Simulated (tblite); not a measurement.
```xyz
10
charge 0, multiplicity 1
C     2.2757    0.3688    0.3031
C     1.1576   -0.0125    0.1151
C    -0.1970   -0.4939   -0.1331
C    -1.2445    0.2838    0.6479
F    -0.2807   -1.8256    0.1743
F    -0.4737   -0.4299   -1.4726
H     3.2512    0.7151    0.4773
H    -1.2038    1.3316    0.3622
H    -2.2291   -0.1191    0.4201
H    -1.0469    0.1862    1.7120
```

Describe the molecule in this file.

Formula C₄H₄F₂. Its SMILES string is `C#CC(C)(F)F`. It has no ring. Among its groups: alkyne, C–F bond. This geometry has Cs symmetry. Coordination: 2 C linear; 2 C tetrahedral.

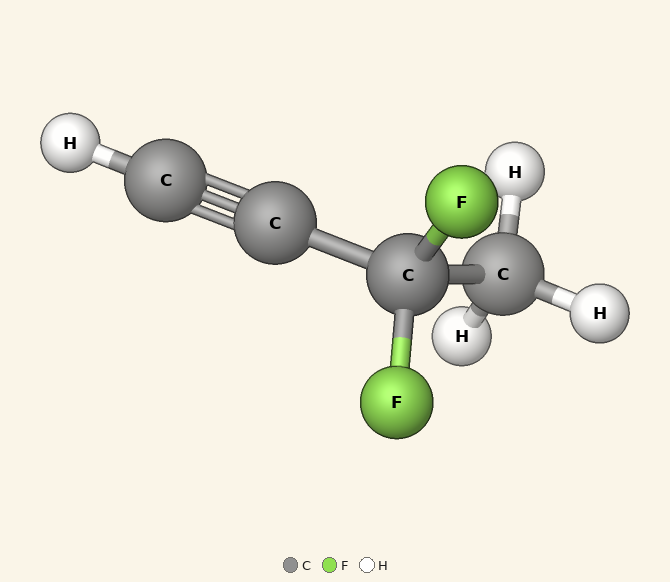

Figure made from data computed with tblite.

Run time: the GFN2-xTB harmonic vibrations run behind this (10 atoms in its input) needed 0.24 s (wall time) on one thread of Arm Neoverse N1, with a peak memory of 0.18 GiB. The host was shared with other jobs.
